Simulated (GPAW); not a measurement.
# MgBr2 (1T monolayer): G0W0 with GPAW, start to end, part 2 of 2

Aim: the G0W0 gap of MgBr2 (1T monolayer) on PBE, step by step.

GPAW 26.7.0; PBE and many-body steps on it, plane waves. Known limits of the many-body steps: not at the basis limit; no spin-orbit coupling.

So far. Step 4 (Bands along the symmetry lines): The gap is 4.767 eV, as in the run before at this level. Step 5 (Empty states on the mesh, 9×9×1 mesh, 307 bands): On this mesh the gap is 4.767 eV.

## (6) Screening and self-energy, 9×9×1 mesh, 138 bands, screening to 48 eV

Now the one-shot GW correction: screening in the RPA, then the self-energy of the levels asked for.

This step: G0W0 on PBE, plane waves, PAW.

run.py

```python
import json
import numpy as np
from gpaw.mpi import world
from gpaw.response.g0w0 import G0W0

gw = G0W0('full.gpw',
    filename='gw',
    kpts=[0],
    bands=(10, 14),
    ecut=48,
    nbands=138,
    truncation='2D',
    integrate_gamma='sphere',
    q0_correction=True,
    frequencies={'type': 'nonlinear', 'domega0': 0.15, 'omega2': 15.0},
    eta=0.1,
    nblocksmax=True)
gw.calculate()
res = {mode: {k: v for k, v in r.items() if k != 'sigma_eskwn'}
       for mode, r in gw.all_results.items()}

if world.rank == 0:
    with open('result.json', 'w') as f:
        json.dump(res, f, default=lambda x: x.tolist())
```

Started as:

```sh
mpirun -n 4 gpaw python run.py
```

Numbers of over 12 decimals in the logs are rounded to 6 here.

Log:

```text
Using integrator: PointIntegrator
NonLinearFrequencyDescriptor(from 0.000 to 124.434 eV, 188 points)
Nonperiodic BCs:  [False False  True]
Using integrator: PointIntegrator
NonLinearFrequencyDescriptor(from 0.000 to 124.434 eV, 188 points)
Nonperiodic BCs:  [False False  True]
Applying analytical 2D correction to W:
    Evaluating Gamma point contribution to W on a 15x15x1 grid
  ___  _ _ _
 |   || | | |
 | | || | | |
 |__ ||_____|
 |___|

BZ k-points: Symmetries present (total): 12

  [... matrices ...]
81 k-points: 9 x 9 x 1 Monkhorst-Pack grid
12 k-points in the irreducible part of the Brillouin zone
       k-points in crystal coordinates                weights
   0:     0.00000000    0.00000000    0.00000000          1/81
   1:     0.11111111    0.00000000    0.00000000          6/81
   2:     0.22222222   -0.11111111    0.00000000          6/81
   3:     0.22222222    0.00000000    0.00000000          6/81
   4:     0.33333333   -0.11111111    0.00000000         12/81
   5:     0.33333333    0.00000000    0.00000000          6/81
   6:     0.33333333    0.33333333    0.00000000          2/81
   7:     0.44444444   -0.22222222    0.00000000          6/81
   8:     0.44444444   -0.11111111    0.00000000         12/81
   9:     0.44444444    0.00000000    0.00000000          6/81
          ...
  11:     0.44444444    0.44444444    0.00000000          6/81

Distributing spins, k-points and bands (1 x 1 x 4) over 1 process
Number of blocks: 4

Quasi particle states:
k-points (IBZ indices): [0]
Band range: (10, 14)
  [... matrices ...]
Computational parameters:
Plane wave cut-off: 48 eV
Number of bands: 138
Coulomb cutoff: 2D
Broadening: 0.1 eV

fxc modes: GW
Kernel: RPA
Using full-frequency real axis integration
Summing all q:

Calculating screened Coulomb potential
2D Coulomb truncation
NonLinearFrequencyDescriptor(from 0.000 to 124.434 eV, 188 points)
Removing empty qpoint cache files...

Calculating chi0 body with:
    Ground state adapter containing:
    Number of spins: 1
    Number of kpoints: 81
    Number of irreducible kpoints: 12
    Number of completely occupied states: 12
    Number of partially occupied states: 12
    Occupied states memory: 5.126953125 M / cpu

    Linear response parametrization:
    q_c: [0.0, 0.0, 0.0]
    Number of frequency points: 188
    Planewave cutoff: 48.0
    Number of bands: 138
    Number of planewaves: 135
    Broadening (eta): 0.1
    comm.size: 4
    kncomm.size: 1
    blockcomm.size: 4

    Memory estimate of potentially large arrays:
        chi0_wGG: 13.070297 M / cpu
Integrating chi0 body.

Symmetries of q_c:
    Direct symmetries (Uq -> q): 12
    Indirect symmetries (TUq -> q): 0
In total 12 allowed symmetries.

  [... matrices ...]
12 groups of equivalent kpoints. 85.185185% reduction.

Integral kind: spectral function
Integrating chi0 head and wings.

Symmetries of q_c:
    Direct symmetries (Uq -> q): 12
    Indirect symmetries (TUq -> q): 0
In total 12 allowed symmetries.

  [... matrices ...]
12 groups of equivalent kpoints. 85.185185% reduction.

Integral kind: spectral function wings

Calculating chi0 body with:
    Ground state adapter containing:
    Number of spins: 1
    Number of kpoints: 81
    Number of irreducible kpoints: 12
    Number of completely occupied states: 12
    Number of partially occupied states: 12
    Occupied states memory: 5.126953125 M / cpu

[... the further q-points ...]

Results:
f:      Occupation numbers
eps:     KS-eigenvalues [eV]
vxc:     KS vxc [eV]
exx:     Exact exchange [eV]
sigma:   Self-energies [eV]
dsigma:  Self-energy derivatives
Z:       Renormalization factors
qp:      QP-energies [eV]

k-point 0 (0): (0.000, 0.000, 0.000)                GW
band       f     eps     vxc     exx   sigma  dsigma       Z      qp
                                                                   GW
  10   1.000  -3.742 -16.371 -19.913   1.823  -0.221   0.819  -5.149
  11   1.000  -3.742 -16.371 -19.913   1.823  -0.221   0.819  -5.149
  12   0.000   1.024 -10.289  -6.401  -2.426  -0.165   0.859   2.280
  13   0.000   2.289  -9.357  -5.281  -2.653  -0.176   0.850   3.499
```

It took 2.2 min on 4 MPI ranks of Arm Neoverse V1, shared host; peak memory 2 GiB; 8.7 min of CPU time.

Numbers from this step:

* G0W0 gap on the points computed: 7.430 eV
* least direct G0W0 gap on the computed points: 7.430 eV
* Z at the valence top: 0.8188
* Z at the conduction bottom: 0.8587
* starting gap on the mesh: 4.767 eV
* k of the valence top: 0, 0, 0
* k of the conduction bottom: 0, 0, 0

The gap on the mesh goes from 4.77 eV to 7.43 eV, a correction of +2.66 eV.

Limits: finite bands, cutoff and mesh; no spin-orbit coupling. v1 is the top filled band, c1 the lowest empty one. The levels before and after the correction (eV, zero at the valence-band top of each column):

```
           conduction bottom  valence top
Kohn-Sham               4.77         0.00
     G0W0               7.43         0.00
```

```
             level  energy (eV)
Kohn-Sham  Γ v2-v1        0.000
Kohn-Sham     Γ c1        4.767
Kohn-Sham     Γ c2        6.031
     G0W0  Γ v2-v1        0.000
     G0W0     Γ c1        7.430
     G0W0     Γ c2        8.648
```

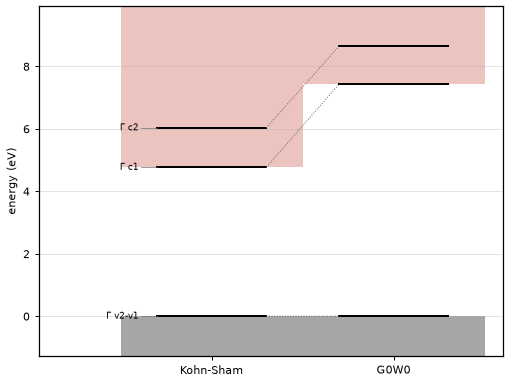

Levels before and after the correction. Shaded: valence and conduction bands.

## (7) Where the time went

Times are wall times on 4 MPI ranks of Arm Neoverse V1, shared host, good to a factor of about two.

```
                          step     time  share  memory (GiB)
                    relaxation     59 s   16 %           1.1
                  ground state    7.8 s    2 %          0.74
bands along the symmetry lines     11 s    3 %           0.8
      empty states on the mesh  2.8 min   44 %           5.8
     screening and self-energy  2.2 min   35 %             2
```

## (8) Outcome

```
PBE gap              : 4.77 eV, direct
G0W0 gap on the mesh : 7.43 eV
GW settings          : 9×9×1 mesh, 138 bands, screening to 48 eV, full frequency, Hilbert transform
known limits         : not at the basis limit; no spin-orbit coupling
```

**Reading.** G0W0 moves the gap on the mesh from 4.77 eV to 7.43 eV (+2.66 eV), with Z of 0.82 and 0.86 at the edges. Only 1 of the mesh's irreducible points was corrected, so a valley elsewhere could overtake. Bands and cutoff are finite, so the gap is not at the basis limit. The miss can reach some tenths of an eV and take either sign; the mesh is an error of its own. These stock PAW sets were not made for GW; the filled d or f shell of Br lies in the frozen core, which bears on start and correction. In the G0W0 run levels were corrected at 1 k point alone, so a gap called «on the mesh» is the least over those, and an edge elsewhere would be missed. The many-body steps are scalar-relativistic: spin-orbit coupling is not in them.

[Paths, hosts, dates, memory and timing lines, banners, echoed tables and standing remarks are left out of the program output.]

[Logs are printed without paths, hosts, clocks, repeated set-up lines and the standing remarks that a program may print on its own settings, such as how far it seeks lower states.]

[Runs of the session that timed out or met a known fault of the program may be left out.]

[Hosts, paths, dates, database ids (printed as entryN), source tags and the programs' standing remarks are cut or masked in the printed files.]
